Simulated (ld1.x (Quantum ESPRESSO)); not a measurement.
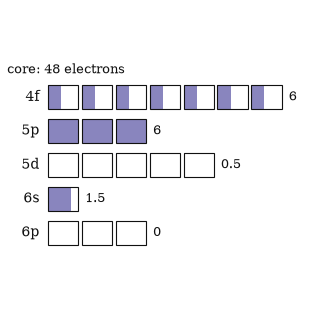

**Figure 1.** The valence shells of the reference configuration: a box for each of the 2l + 1 orbitals, shaded by the share of the shell that is filled, with the electron count at the right.

# Pseudopotential generation: Sm (part 1 of 2)

Samarium (Sm, Z = 62), core [Kr] 4d10 5s2, reference valence 4f6 5p6 5d0.5 6s1.5 6p0, valence charge 14. Computed at this level: TM potential, LDA (PZ), scalar-relativistic, made with ld1.x (Quantum ESPRESSO) 7.5.

**Log**
```
     Program LD1 v.7.5
     --------------------------- All-electron run ----------------------------

     Sm
     scalar relativistic calculation

     atomic number is 62.00
     dft =PZ   lsd =0 sic =0 latt =0  beta=0.20 tr2=1.0E-14
     Exchange-correlation= PZ
                           (   1   1   0   0   0   0   0)
     mesh =1259 r(mesh) =  99.27220 a.u. xmin = -7.00 dx = 0.01250
     1 Ry =  13.60569312 eV, c = 137.03599908

     n l     nl                  e(Ry)          e(Ha)          e(eV)
     1 0     1S 1( 2.00)     -3427.5641     -1713.7821    -46634.3856
     2 0     2S 1( 2.00)      -560.1408      -280.0704     -7621.1038
     2 1     2P 1( 6.00)      -499.8829      -249.9415     -6801.2535
     3 0     3S 1( 2.00)      -122.6541       -61.3271     -1668.7944
     3 1     3P 1( 6.00)      -103.8170       -51.9085     -1412.5027
     4 0     4S 1( 2.00)       -24.3015       -12.1508      -330.6392
     4 1     4P 1( 6.00)       -18.1068        -9.0534      -246.3555
     3 2     3D 1(10.00)       -78.2568       -39.1284     -1064.7381
     5 0     5S 1( 2.00)        -3.1424        -1.5712       -42.7540
     5 1     5P 1( 6.00)        -1.6701        -0.8350       -22.7224
     4 2     4D 1(10.00)        -9.4150        -4.7075      -128.0980
     4 3     4F 1( 6.00)        -0.1529        -0.0764        -2.0799
     5 2     5D 1( 0.50)        -0.1105        -0.0552        -1.5034
     6 0     6S 1( 1.50)        -0.2592        -0.1296        -3.5260
     6 1     6P 1( 0.00)        -0.0858        -0.0429        -1.1674

     final scf error:  4.2E-15 reached in  33 iterations

     Etot =  -20839.926482 Ry,  -10419.963241 Ha, -283541.644420 eV

     Ekin =   22272.761000 Ry,   11136.380500 Ha,  303036.351166 eV
     Encl =  -50751.061351 Ry,  -25375.530676 Ha, -690503.366411 eV
     Eh   =    8094.449636 Ry,    4047.224818 Ha,  110130.597743 eV
     Exc  =    -456.075766 Ry,    -228.037883 Ha,   -6205.226919 eV

     normalization and overlap integrals

     s(1S/1S) =  1.000000  <r> =   0.0228  <r2> =    0.0007  r(max) =   0.0144
     s(2S/2S) =  1.000000  <r> =   0.0971  <r2> =    0.0111  r(max) =   0.0819
     s(2P/2P) =  1.000000  <r> =   0.0855  <r2> =    0.0089  r(max) =   0.0662
     s(3S/3S) =  1.000000  <r> =   0.2552  <r2> =    0.0744  r(max) =   0.2341
     s(3P/3P) =  1.000000  <r> =   0.2535  <r2> =    0.0745  r(max) =   0.2283
     s(4S/4S) =  1.000000  <r> =   0.5794  <r2> =    0.3790  r(max) =   0.5408
     s(4P/4P) =  1.000000  <r> =   0.6135  <r2> =    0.4283  r(max) =   0.5615
     s(3D/3D) =  1.000000  <r> =   0.2311  <r2> =    0.0628  r(max) =   0.1869
     s(5S/5S) =  1.000000  <r> =   1.4096  <r2> =    2.2392  r(max) =   1.2654
     s(5P/5P) =  1.000000  <r> =   1.6672  <r2> =    3.1701  r(max) =   1.4339
     s(4D/4D) =  1.000000  <r> =   0.6709  <r2> =    0.5227  r(max) =   0.5903
     s(4F/4F) =  1.000001  <r> =   1.0250  <r2> =    1.5044  r(max) =   0.6129
     s(5D/5D) =  1.000000  <r> =   3.4665  <r2> =   15.2613  r(max) =   2.2487
     s(6S/6S) =  1.000000  <r> =   4.3360  <r2> =   21.4176  r(max) =   3.6615
     s(6P/6P) =  1.000000  <r> =   6.1477  <r2> =   43.5150  r(max) =   5.0676

     ------------------------ End of All-electron run ------------------------

     --------------------- Generating NC pseudopotential ---------------------

      Generating local potential from pseudized AE potential:
      Matching radius rcloc =   1.2000

      Local pseudo, rcloc= 1.189 Estimated cut-off energy=    17.58 Ry

      Wfc   6S  rcut= 3.231  Using Troullier-Martins method

      Wfc   5P  rcut= 1.452  Using Troullier-Martins method

      Wfc   5D  rcut= 3.151  Using Troullier-Martins method

      Wfc   4F  rcut= 1.159  Using Troullier-Martins method

     ------------------- End of pseudopotential generation -------------------

     --------------------------- All-electron run ----------------------------

     Sm
     scalar relativistic calculation

     atomic number is 62.00
     dft =PZ   lsd =0 sic =0 latt =0  beta=0.20 tr2=1.0E-14
     Exchange-correlation= PZ
                           (   1   1   0   0   0   0   0)
     mesh =1259 r(mesh) =  99.27220 a.u. xmin = -7.00 dx = 0.01250
     1 Ry =  13.60569312 eV, c = 137.03599908

     n l     nl                  e(Ry)          e(Ha)          e(eV)
     1 0     1S 1( 2.00)     -3427.5641     -1713.7821    -46634.3856
     2 0     2S 1( 2.00)      -560.1408      -280.0704     -7621.1038
     2 1     2P 1( 6.00)      -499.8829      -249.9415     -6801.2535
     3 0     3S 1( 2.00)      -122.6541       -61.3271     -1668.7944
     3 1     3P 1( 6.00)      -103.8170       -51.9085     -1412.5027
     4 0     4S 1( 2.00)       -24.3015       -12.1508      -330.6392
     4 1     4P 1( 6.00)       -18.1068        -9.0534      -246.3555
     3 2     3D 1(10.00)       -78.2568       -39.1284     -1064.7381
     5 0     5S 1( 2.00)        -3.1424        -1.5712       -42.7540
     5 1     5P 1( 6.00)        -1.6701        -0.8350       -22.7224
     4 2     4D 1(10.00)        -9.4150        -4.7075      -128.0980
     4 3     4F 1( 6.00)        -0.1529        -0.0764        -2.0799
     5 2     5D 1( 0.50)        -0.1105        -0.0552        -1.5034
     6 0     6S 1( 1.50)        -0.2592        -0.1296        -3.5260
     6 1     6P 1( 0.00)        -0.0858        -0.0429        -1.1674

     final scf error:  4.2E-15 reached in  33 iterations

     Etot =  -20839.926482 Ry,  -10419.963241 Ha, -283541.644420 eV

     Ekin =   22272.761000 Ry,   11136.380500 Ha,  303036.351166 eV
     Encl =  -50751.061351 Ry,  -25375.530676 Ha, -690503.366411 eV
     Eh   =    8094.449636 Ry,    4047.224818 Ha,  110130.597743 eV
     Exc  =    -456.075766 Ry,    -228.037883 Ha,   -6205.226919 eV

     normalization and overlap integrals

     s(1S/1S) =  1.000000  <r> =   0.0228  <r2> =    0.0007  r(max) =   0.0144
     s(2S/2S) =  1.000000  <r> =   0.0971  <r2> =    0.0111  r(max) =   0.0819
     s(2P/2P) =  1.000000  <r> =   0.0855  <r2> =    0.0089  r(max) =   0.0662
     s(3S/3S) =  1.000000  <r> =   0.2552  <r2> =    0.0744  r(max) =   0.2341
     s(3P/3P) =  1.000000  <r> =   0.2535  <r2> =    0.0745  r(max) =   0.2283
     s(4S/4S) =  1.000000  <r> =   0.5794  <r2> =    0.3790  r(max) =   0.5408
     s(4P/4P) =  1.000000  <r> =   0.6135  <r2> =    0.4283  r(max) =   0.5615
     s(3D/3D) =  1.000000  <r> =   0.2311  <r2> =    0.0628  r(max) =   0.1869
     s(5S/5S) =  1.000000  <r> =   1.4096  <r2> =    2.2392  r(max) =   1.2654
     s(5P/5P) =  1.000000  <r> =   1.6672  <r2> =    3.1701  r(max) =   1.4339
     s(4D/4D) =  1.000000  <r> =   0.6709  <r2> =    0.5227  r(max) =   0.5903
     s(4F/4F) =  1.000001  <r> =   1.0250  <r2> =    1.5044  r(max) =   0.6129
     s(5D/5D) =  1.000000  <r> =   3.4665  <r2> =   15.2613  r(max) =   2.2487
     s(6S/6S) =  1.000000  <r> =   4.3360  <r2> =   21.4176  r(max) =   3.6615
     s(6P/6P) =  1.000000  <r> =   6.1477  <r2> =   43.5150  r(max) =   5.0676

     ------------------------ End of All-electron run ------------------------

     Computing logarithmic derivative in   3.50481

       Warning: n=3, l=1 expected 1 nodes, found 0
       Setting wfc to zero for this iteration
       (This warning will only be printed once per wavefunction)

     Computing logarithmic derivative in   3.50481
     Computing the partial wave expansion
     R is outside the sphere for l=    0 j= 0.00
     R is outside the sphere for l=    1 j= 0.00
     R is outside the sphere for l=    2 j= 0.00
     R is outside the sphere for l=    3 j= 0.00

     ---------------------- Testing the pseudopotential ----------------------

     Sm
     scalar relativistic calculation

     atomic number is 62.00   valence charge is 14.00
     dft =PZ   lsd =0 sic =0 latt =0  beta=0.20 tr2=1.0E-14
     mesh =1259 r(mesh) =  99.27220 xmin = -7.00 dx = 0.01250

     n l     nl             e AE (Ry)        e PS (Ry)    De AE-PS (Ry)
     4 3     4F   1( 6.00)       -0.15287       -0.15283       -0.00004
     2 1     5P   1( 6.00)       -1.67006       -1.67008        0.00001
     3 2     5D   1( 0.50)       -0.11050       -0.11050       -0.00000
     1 0     6S   1( 1.50)       -0.25916       -0.25916        0.00000
     3 1     6P   1( 0.00)       -0.08580       -0.08580        0.00000

     eps = 7.6E-15  iter =  9

     Etot =  -20839.926482 Ry,  -10419.963241 Ha, -283541.644420 eV
     Etotps =  -118.090775 Ry,     -59.045387 Ha,   -1606.706845 eV

     Ekin =     171.475719 Ry,      85.737860 Ha,    2333.046013 eV
     Encl =    -338.330558 Ry,    -169.165279 Ha,   -4603.221741 eV
     Ehrt =     111.356231 Ry,      55.678115 Ha,    1515.078705 eV
     Ecxc =     -14.932046 Ry,      -7.466023 Ha,    -203.160839 eV
     Epseu=     -47.660121 Ry,     -23.830061 Ha,    -648.448984 eV

     ---------------------- End of pseudopotential test ----------------------
```

**Output of the test run (extracts)**
```
     ---------------------- Testing the pseudopotential ----------------------

     Sm
     scalar relativistic calculation

     atomic number is 62.00   valence charge is 14.00
     dft =PZ   lsd =0 sic =0 latt =0  beta=0.20 tr2=1.0E-14
     mesh =1259 r(mesh) =  99.27220 xmin = -7.00 dx = 0.01250

     n l     nl             e AE (Ry)        e PS (Ry)    De AE-PS (Ry)
     4 3     4F   1( 6.00)       -0.15287       -0.15283       -0.00004
     2 1     5P   1( 6.00)       -1.67006       -1.67008        0.00001
     3 2     5D   1( 0.50)       -0.11050       -0.11050       -0.00000
     1 0     6S   1( 1.50)       -0.25916       -0.25916        0.00000
     3 1     6P   1( 0.00)       -0.08580       -0.08580        0.00000

     eps = 6.9E-15  iter =  9

     Etot =  -20839.926482 Ry,  -10419.963241 Ha, -283541.644417 eV
     Etotps =  -118.090775 Ry,     -59.045387 Ha,   -1606.706842 eV

     Ekin =     171.475720 Ry,      85.737860 Ha,    2333.046018 eV
     Encl =    -338.330557 Ry,    -169.165279 Ha,   -4603.221736 eV
     Ehrt =     111.356231 Ry,      55.678115 Ha,    1515.078701 eV
     Ecxc =     -14.932046 Ry,      -7.466023 Ha,    -203.160839 eV
     Epseu=     -47.660121 Ry,     -23.830061 Ha,    -648.448987 eV

     ---------------------- End of pseudopotential test ----------------------

     ---------------------- Testing the pseudopotential ----------------------

     Sm
     scalar relativistic calculation

     atomic number is 62.00   valence charge is 14.00
     dft =PZ   lsd =0 sic =0 latt =0  beta=0.20 tr2=1.0E-14
     mesh =1259 r(mesh) =  99.27220 xmin = -7.00 dx = 0.01250

     n l     nl             e AE (Ry)        e PS (Ry)    De AE-PS (Ry)
     4 3     4F   1( 6.00)       -0.19585       -0.19863        0.00278
     2 1     5P   1( 6.00)       -1.71389       -1.71558        0.00169
     3 2     5D   1( 0.00)       -0.13495       -0.13511        0.00016
     1 0     6S   1( 2.00)       -0.27386       -0.27359       -0.00026
     3 1     6P   1( 0.00)       -0.09236       -0.09236        0.00000

     eps = 5.3E-15  iter = 12

     Etot =  -20839.998457 Ry,  -10419.999229 Ha, -283542.623691 eV
     Etotps =  -118.162701 Ry,     -59.081350 Ha,   -1607.685446 eV
     dEtot_ae =      -0.071975 Ry
     dEtot_ps =      -0.071926 Ry,   Delta E=      -0.000049 Ry

     Ekin =     171.465338 Ry,      85.732669 Ha,    2332.904770 eV
     Encl =    -337.783428 Ry,    -168.891714 Ha,   -4595.777659 eV
     Ehrt =     110.760204 Ry,      55.380102 Ha,    1506.969345 eV
     Ecxc =     -14.877267 Ry,      -7.438633 Ha,    -202.415529 eV
     Epseu=     -47.727548 Ry,     -23.863774 Ha,    -649.366374 eV

     ---------------------- End of pseudopotential test ----------------------

     ---------------------- Testing the pseudopotential ----------------------

     Sm
     scalar relativistic calculation

     atomic number is 62.00   valence charge is 14.00
     dft =PZ   lsd =0 sic =0 latt =0  beta=0.20 tr2=1.0E-14
     mesh =1259 r(mesh) =  99.27220 xmin = -7.00 dx = 0.01250

     n l     nl             e AE (Ry)        e PS (Ry)    De AE-PS (Ry)
     4 3     4F   1( 6.00)       -0.64981       -0.64647       -0.00334
     2 1     5P   1( 6.00)       -2.17094       -2.16973       -0.00121
     3 2     5D   1( 0.00)       -0.54685       -0.54598       -0.00087
     1 0     6S   1( 1.00)       -0.63813       -0.63770       -0.00043
     3 1     6P   1( 0.00)       -0.40060       -0.12018       -0.28042  !

     eps = 3.5E-15  iter = 14

     Etot =  -20839.546362 Ry,  -10419.773181 Ha, -283536.472628 eV
     Etotps =  -117.710805 Ry,     -58.855402 Ha,   -1601.537086 eV
     dEtot_ae =       0.380120 Ry
     dEtot_ps =       0.379970 Ry,   Delta E=       0.000149 Ry

     Ekin =     171.831099 Ry,      85.915550 Ha,    2337.881205 eV
     Encl =    -331.628399 Ry,    -165.814200 Ha,   -4512.034234 eV
     Ehrt =     104.720173 Ry,      52.360086 Ha,    1424.790536 eV
     Ecxc =     -14.590902 Ry,      -7.295451 Ha,    -198.519338 eV
     Epseu=     -48.042775 Ry,     -24.021388 Ha,    -653.655255 eV

     ---------------------- End of pseudopotential test ----------------------

     ---------------------- Testing the pseudopotential ----------------------

     Sm
     scalar relativistic calculation

     atomic number is 62.00   valence charge is 14.00
     dft =PZ   lsd =0 sic =0 latt =0  beta=0.20 tr2=1.0E-14
     mesh =1259 r(mesh) =  99.27220 xmin = -7.00 dx = 0.01250

     n l     nl             e AE (Ry)        e PS (Ry)    De AE-PS (Ry)
     4 3     4F   1( 6.00)       -1.17603       -1.16214       -0.01389  !
     2 1     5P   1( 6.00)       -2.69883       -2.69348       -0.00535  !
     3 2     5D   1( 0.00)       -1.01283       -1.01050       -0.00234
     1 0     6S   1( 0.00)       -1.01374       -1.01432        0.00059
     3 1     6P   1( 0.00)       -0.71119       -0.35784       -0.35334  !

     eps = 8.8E-15  iter = 14

     Etot =  -20838.716271 Ry,  -10419.358136 Ha, -283525.178661 eV
     Etotps =  -116.880644 Ry,     -58.440322 Ha,   -1590.242178 eV
     dEtot_ae =       1.210211 Ry
     dEtot_ps =       1.210130 Ry,   Delta E=       0.000080 Ry

     Ekin =     172.345809 Ry,      86.172905 Ha,    2344.884192 eV
     Encl =    -324.580052 Ry,    -162.290026 Ha,   -4416.136585 eV
     Ehrt =      98.205178 Ry,      49.102589 Ha,    1336.149512 eV
     Ecxc =     -14.303051 Ry,      -7.151526 Ha,    -194.602928 eV
     Epseu=     -48.548528 Ry,     -24.274264 Ha,    -660.536369 eV

     ---------------------- End of pseudopotential test ----------------------

     ---------------------- Testing the pseudopotential ----------------------

     Sm
     scalar relativistic calculation

     atomic number is 62.00   valence charge is 14.00
     dft =PZ   lsd =0 sic =0 latt =0  beta=0.20 tr2=1.0E-14
     mesh =1259 r(mesh) =  99.27220 xmin = -7.00 dx = 0.01250

     n l     nl             e AE (Ry)        e PS (Ry)    De AE-PS (Ry)
     4 3     4F   1( 6.00)       -0.73812       -0.32868       -0.40944  !
     2 1     5P   1( 6.00)       -2.25992       -7.82551        5.56559  !
     3 2     5D   1( 0.00)       -0.61533       -0.61533        0.00000
     1 0     6S   1( 0.00)       -0.68804       -0.68804        0.00000
     3 1     6P   1( 1.00)       -0.44714       -0.00000       -0.44714  !

     eps = 2.2E-16  iter = 89

     Etot =  -20839.307741 Ry,  -10419.653870 Ha, -283533.226018 eV
     Etotps =   -48.925110 Ry,     -24.462555 Ha,    -665.660038 eV
     dEtot_ae =       0.618741 Ry
     dEtot_ps =      69.165664 Ry,   Delta E=     -68.546923 Ry

     Ekin =     -48.925110 Ry,     -24.462555 Ha,    -665.660038 eV
     Encl =       0.000000 Ry,       0.000000 Ha,       0.000000 eV
     Ehrt =       0.000000 Ry,       0.000000 Ha,       0.000000 eV
     Ecxc =       0.000000 Ry,       0.000000 Ha,       0.000000 eV

     ---------------------- End of pseudopotential test ----------------------

     ---------------------- Testing the pseudopotential ----------------------

     Sm
     scalar relativistic calculation

     atomic number is 62.00   valence charge is 14.00
     dft =PZ   lsd =0 sic =0 latt =0  beta=0.20 tr2=1.0E-14
     mesh =1259 r(mesh) =  99.27220 xmin = -7.00 dx = 0.01250

     n l     nl             e AE (Ry)        e PS (Ry)    De AE-PS (Ry)
     4 3     4F   1( 5.00)       -0.60049       -0.62452        0.02403  !
     2 1     5P   1( 6.00)       -1.91709       -1.92712        0.01003  !
     3 2     5D   1( 1.00)       -0.21253       -0.21617        0.00364
     1 0     6S   1( 2.00)       -0.30446       -0.29980       -0.00466
     3 1     6P   1( 0.00)       -0.10285       -0.03085       -0.07199  !

     eps = 7.2E-15  iter = 26

     Etot =  -20839.778157 Ry,  -10419.889079 Ha, -283539.626357 eV
     Etotps =  -117.933282 Ry,     -58.966641 Ha,   -1604.564040 eV
     dEtot_ae =       0.148325 Ry
     dEtot_ps =       0.157493 Ry,   Delta E=      -0.009168 Ry

     Ekin =     157.817940 Ry,      78.908970 Ha,    2147.222456 eV
     Encl =    -328.084137 Ry,    -164.042069 Ha,   -4463.812090 eV
     Ehrt =     106.901108 Ry,      53.450554 Ha,    1454.463669 eV
     Ecxc =     -14.376740 Ry,      -7.188370 Ha,    -195.605511 eV
     Epseu=     -40.191452 Ry,     -20.095726 Ha,    -546.832566 eV

     ---------------------- End of pseudopotential test ----------------------

     ---------------------- Testing the pseudopotential ----------------------

     Sm
     scalar relativistic calculation

     atomic number is 62.00   valence charge is 14.00
     dft =PZ   lsd =0 sic =0 latt =0  beta=0.20 tr2=1.0E-14
     mesh =1259 r(mesh) =  99.27220 xmin = -7.00 dx = 0.01250

     n l     nl             e AE (Ry)        e PS (Ry)    De AE-PS (Ry)
     4 3     4F   1( 6.00)       -0.37703       -0.14506       -0.23197  !
     2 1     5P   1( 6.00)       -1.89816       -3.24792        1.34975  !
     3 2     5D   1( 0.00)       -0.27327       -0.27327        0.00000
     1 0     6S   1( 0.00)       -0.37432       -0.37432        0.00000
     3 1     6P   1( 2.00)       -0.16905       -0.00000       -0.16905  !

     eps = 9.0E-15  iter = 93

     Etot =  -20839.612327 Ry,  -10419.806163 Ha, -283537.370122 eV
     Etotps =   -20.357843 Ry,     -10.178922 Ha,    -276.982569 eV
     dEtot_ae =       0.314155 Ry
     dEtot_ps =      97.732931 Ry,   Delta E=     -97.418776 Ry

     Ekin =     -20.357843 Ry,     -10.178922 Ha,    -276.982569 eV
     Encl =       0.000000 Ry,       0.000000 Ha,       0.000000 eV
     Ehrt =       0.000000 Ry,       0.000000 Ha,       0.000000 eV
     Ecxc =       0.000000 Ry,       0.000000 Ha,       0.000000 eV

     ---------------------- End of pseudopotential test ----------------------

     ---------------------- Testing the pseudopotential ----------------------

     Sm
     scalar relativistic calculation

     atomic number is 62.00   valence charge is 14.00
     dft =PZ   lsd =0 sic =0 latt =0  beta=0.20 tr2=1.0E-14
     mesh =1259 r(mesh) =  99.27220 xmin = -7.00 dx = 0.01250

     n l     nl             e AE (Ry)        e PS (Ry)    De AE-PS (Ry)
     4 3     4F   1( 5.00)       -2.40728       -2.39424       -0.01304  !
     2 1     5P   1( 6.00)       -3.68973       -3.68050       -0.00923  !
     3 2     5D   1( 0.00)       -1.81010       -1.79969       -0.01041  !
     1 0     6S   1( 0.00)       -1.61271       -1.59582       -0.01689  !
     3 1     6P   1( 0.00)       -1.22565       -1.59335        0.36770  !

     eps = 1.4E-15  iter = 12

     Etot =  -20836.940884 Ry,  -10418.470442 Ha, -283501.023292 eV
     Etotps =  -115.120181 Ry,     -57.560091 Ha,   -1566.289856 eV
     dEtot_ae =       2.985598 Ry
     dEtot_ps =       2.970594 Ry,   Delta E=       0.015004 Ry

     Ekin =     157.446332 Ry,      78.723166 Ha,    2142.166482 eV
     Encl =    -303.587802 Ry,    -151.793901 Ha,   -4130.522476 eV
     Ehrt =      85.160942 Ry,      42.580471 Ha,    1158.673641 eV
     Ecxc =     -13.139989 Ry,      -6.569994 Ha,    -178.778658 eV
     Epseu=     -40.999664 Ry,     -20.499832 Ha,    -557.828845 eV

     ---------------------- End of pseudopotential test ----------------------
```

(Continued in part 2.) Outcome of the run: generated, with a ghost state; ld1.x warns of wrong node counts.

The calculation behind this took 4.6 s of wall time on one thread (processor not recorded).
